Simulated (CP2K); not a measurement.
**C4H5Cl (SMILES Cl[C@H]1[C@H]2C[C@@H]12): GFN1-xTB**

What is the vertical ionisation energy of C4H5Cl at GFN1-xTB? 

Program for the calculation: CP2K 2026.2.

2 further runs of the same task are left out: 2 set aside as unsound or not needed.

## Step 1: The molecule

C4H5Cl has 10 atoms, charge 0, and is taken as a singlet. SMILES: `Cl[C@H]1[C@H]2C[C@@H]12`. Geometry: relaxed at GFN2-xTB.

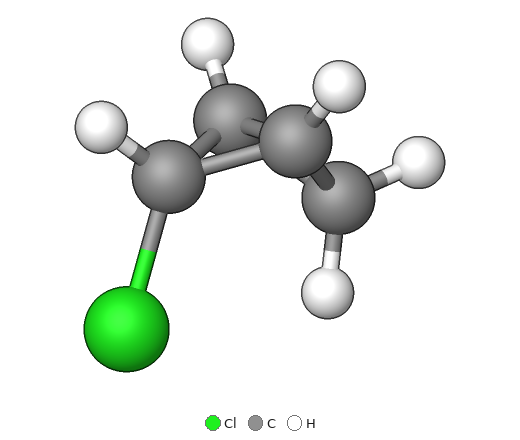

Viewed from a chosen angle; chlorine green, carbon grey, hydrogen white.

## Step 2: Energy and forces at GFN1-xTB

File gas.inp:

```
&GLOBAL
  PROJECT_NAME gas
  RUN_TYPE ENERGY_FORCE
  PRINT_LEVEL MEDIUM
&END
&FORCE_EVAL
  METHOD QS
  &DFT
    &QS
      METHOD XTB
      EPS_DEFAULT 1.0E-10
      &XTB
        GFN_TYPE 1
        CHECK_ATOMIC_CHARGES F
      &END
    &END
    &POISSON
      PERIODIC NONE
      POISSON_SOLVER ANALYTIC
    &END
    &SCF
      SCF_GUESS ATOMIC
      EPS_SCF 1.0E-07
      MAX_SCF 80
      ADDED_MOS 8
      &DIAGONALIZATION
        ALGORITHM STANDARD
      &END
      &MIXING
        METHOD DIRECT_P_MIXING
        ALPHA 0.4
      &END
    &END
    &PRINT
      &MOMENTS
        PERIODIC F
        REFERENCE COM
        MAX_MOMENT 1
      &END
      &MO ON
        ENERGIES T
        OCCUPATION_NUMBERS T
        NDIGITS 6
        &EACH
          QS_SCF 0
        &END
        ADD_LAST NUMERIC
      &END
      &HIRSHFELD OFF
      &END
    &END
  &END
  &SUBSYS
    &CELL
      ABC 14.9 15 15.9
      PERIODIC NONE
    &END
    &COORD
      Cl     1.400590     0.388150    -1.876450
      C     -0.176830     0.126560    -1.096680
      C     -0.318690    -0.797110     0.057150
      C      0.601710    -0.070060     0.986730
      C     -0.465750     0.677360     0.251320
      H     -0.948380     0.150490    -1.856060
      H     -0.944070    -1.651820     0.199620
      H      1.632990     0.072170     0.694250
      H      0.460650    -0.223710     2.048240
      H     -1.242210     1.327970     0.591890
    &END
    &TOPOLOGY
      &CENTER_COORDINATES
      &END
    &END
  &END
  &PRINT
    &FORCES ON
    &END
  &END
&END
```

Run with:

```bash
$ OMP_NUM_THREADS=1 cp2k.psmp -i gas.inp -o gas.out
```

The program printed:

```text
CP2K| version string:                                       CP2K version 2026.2
[...]
 GLOBAL| Method name                                                        CP2K
[...]
 GLOBAL| Run type                                                   ENERGY_FORCE
[...]
                             - Atoms:                                         10
[...]
                             - Spherical basis functions:                     35
[...]
 Number of electrons:                                                         28
[...]
     1 P_Mix/Diag. 0.40E+00    0.0     0.19259856       -15.3165830722 -1.53E+01
[...]
    14 DIIS/Diag.  0.74E-07    0.0     0.00000006       -15.3241702178 -4.26E-14
  *** SCF run converged in    14 steps ***
[...]
 TB_DIPOLE| Moment [Debye]         -1.52651376      -0.30550653       1.15296965
 TB_DIPOLE| Derivative [a.u.]       0.00000000       0.00000000       0.00000000
[...]
 ENERGY| Total FORCE_EVAL ( QS ) energy [hartree]            -15.324170217835302
 FORCES| Atomic forces [hartree/bohr]
 FORCES|   Atom     x               y               z               |f|
 FORCES|      1  4.83825689E-04 -6.25501891E-05  4.67233497E-04   6.75504970E-04
 FORCES|      2  3.30499345E-03  4.03767721E-04 -2.36748196E-04   3.33797241E-03
 FORCES|      3  3.83854964E-03  3.90073891E-03 -2.27975694E-03   5.92853431E-03
 FORCES|      4 -2.69014430E-03 -8.59446264E-05 -1.51599998E-03   3.08909676E-03
 FORCES|      5  4.10430673E-03 -2.24261779E-03 -2.97501796E-03   5.54304971E-03
 FORCES|      6 -2.85566614E-03 -3.87365545E-04  3.27828807E-04   2.90040565E-03
 FORCES|      7 -4.15737406E-03 -2.13501656E-03  1.81179881E-03   5.01245147E-03
 FORCES|      8  2.60772223E-03  3.12946327E-04 -7.96051039E-04   2.74442123E-03
 FORCES|      9 -2.52244022E-04 -4.35556486E-04  3.00309224E-03   3.04497939E-03
 FORCES|     10 -4.38396922E-03  7.31598238E-04  2.19362075E-03   4.95644975E-03
 FORCES| Sum    -6.41847686E-17 -1.77050215E-16  5.63785130E-18
 FORCES| Total atomic force                                       1.88409789E-16
[...]
```

It took 0.92 s on 1 thread of Intel Xeon 6975P-C (Granite Rapids), shared host; peak memory 0.19 GiB.

## Step 3: The doublet cation at the same level

File job.inp:

```
&global
  project job
  run_type ENERGY_FORCE
  print_level MEDIUM
&end global

&force_eval
  method QS
  &dft
    charge 1
    multiplicity 2
    uks T
    ! Quickstep
    &qs
      method XTB
      eps_default 1.0E-10
      &xtb
        gfn_type 1
        check_atomic_charges F
      &end xtb
    &end qs
    &poisson
      periodic NONE
      poisson_solver ANALYTIC
    &end poisson
    ! self-consistent field
    &scf
      scf_guess ATOMIC
      eps_scf 1.0E-07
      max_scf 40
      &ot
        minimizer CG
        preconditioner FULL_SINGLE_INVERSE
      &end ot
      &outer_scf
        eps_scf 1.0E-07
        max_scf 5
      &end outer_scf
    &end scf
    &print
      &moments
        periodic F
        reference COM
        max_moment 1
      &end moments
      &mo_cubes
        nlumo 5
        nhomo -1
        write_cube F
      &end mo_cubes
      &hirshfeld OFF
      &end hirshfeld
    &end print
  &end dft
  ! structure
  &subsys
    &cell
      abc 14.9 15 15.9
      periodic NONE
    &end cell
    &coord
      Cl     1.400590     0.388150    -1.876450
      C     -0.176830     0.126560    -1.096680
      C     -0.318690    -0.797110     0.057150
      C      0.601710    -0.070060     0.986730
      C     -0.465750     0.677360     0.251320
      H     -0.948380     0.150490    -1.856060
      H     -0.944070    -1.651820     0.199620
      H      1.632990     0.072170     0.694250
      H      0.460650    -0.223710     2.048240
      H     -1.242210     1.327970     0.591890
    &end coord
    &topology
      &center_coordinates
      &end center_coordinates
    &end topology
  &end subsys
  ! extra output
  &print
    &forces ON
    &end forces
  &end print
&end force_eval
```

Run with:

```bash
$ OMP_NUM_THREADS=1 cp2k.psmp job.inp > job.out
```

The program printed:

```text
CP2K| version string:                                       CP2K version 2026.2
[...]
 GLOBAL| Method name                                                        CP2K
[...]
 GLOBAL| Run type                                                   ENERGY_FORCE
[...]
                             - Atoms:                                         10
[...]
                             - Spherical basis functions:                     35
[...]
 Number of electrons:                                                         14
[...]
     1 OT CG       0.80E-01    0.0     0.02692608       -14.7136621686 -1.47E+01
[...]
    29 OT CG       0.29E+00    0.0     0.00000009       -14.7767054862 -1.42E-12
  *** SCF run converged in    29 steps ***
[...]
 TB_DIPOLE| Moment [Debye]         -1.77545530      -0.21007129       1.71093872
 TB_DIPOLE| Derivative [a.u.]       0.00000000       0.00000000       0.00000000
[...]
 ENERGY| Total FORCE_EVAL ( QS ) energy [hartree]            -14.776705486162527
 FORCES| Atomic forces [hartree/bohr]
 FORCES|   Atom     x               y               z               |f|
 FORCES|      1 -1.01344771E-02  7.58185384E-03  7.72588547E-03   1.48283998E-02
 FORCES|      2  4.77818940E-03 -2.30862531E-02 -1.31512220E-02   2.69955703E-02
 FORCES|      3  2.24841498E-02 -8.57797038E-03 -1.64886793E-02   2.91718205E-02
 FORCES|      4 -2.38718610E-02 -9.61050764E-04  7.49222580E-04   2.39029433E-02
 FORCES|      5  1.83361858E-02  2.11411972E-02  1.96208004E-02   3.41780886E-02
 FORCES|      6 -3.46599312E-03 -2.77181518E-03 -2.06155739E-03   4.89347388E-03
 FORCES|      7 -9.59684333E-03 -4.57240673E-04  1.89897903E-03   9.79359956E-03
 FORCES|      8  2.99167587E-03  6.31956681E-04 -3.51394947E-03   4.65803978E-03
 FORCES|      9  1.94750863E-03  1.86102364E-04  4.10631479E-03   4.54854319E-03
 FORCES|     10 -3.46853505E-03  6.31322003E-03  1.11420586E-03   7.28895996E-03
 FORCES| Sum     4.78349999E-16  5.32560107E-16  1.28803218E-16
 FORCES| Total atomic force                                       7.27343975E-16
[...]
```

Wall time 1.8 s (1 thread of Intel Xeon 6975P-C (Granite Rapids), shared host); peak memory 0.2 GiB.

## Step 4: Summary of results

Level: GFN1-xTB.

| quantity | value |
| --- | --- |
| singlet C4H5Cl: total energy | -15.32417 Eh |
| singlet C4H5Cl: dipole moment (from atomic charges alone) | 1.94 D |
| singlet C4H5Cl: HOMO energy | -11.80 eV |
| singlet C4H5Cl: LUMO energy | -5.28 eV |
| singlet C4H5Cl: HOMO–LUMO gap | 6.52 eV |
| singlet C4H5Cl: dispersion energy | -8.68 kJ/mol |
| singlet C4H5Cl: largest force on an atom | 0.305 eV/Å |
| doublet cation: total energy | -14.77671 Eh |
| doublet cation: HOMO energy (highest over α and β) | -17.90 eV |
| doublet cation: dispersion energy | -8.68 kJ/mol |
| doublet cation: largest force on an atom | 1.758 eV/Å |
| vertical ionisation energy (to the doublet cation) | 14.897 eV |

**Reading.** The vertical ionisation energy comes to 14.90 eV (344 kcal/mol). The largest force (singlet C4H5Cl) is 0.30 eV/Å: the shape isn't a stationary point for this species at this level. No empirical shift is applied, and without it xTB methods put this difference several eV too high. The dipole (singlet C4H5Cl) comes from point charges on the atoms alone, without atomic dipoles, so it is partial.
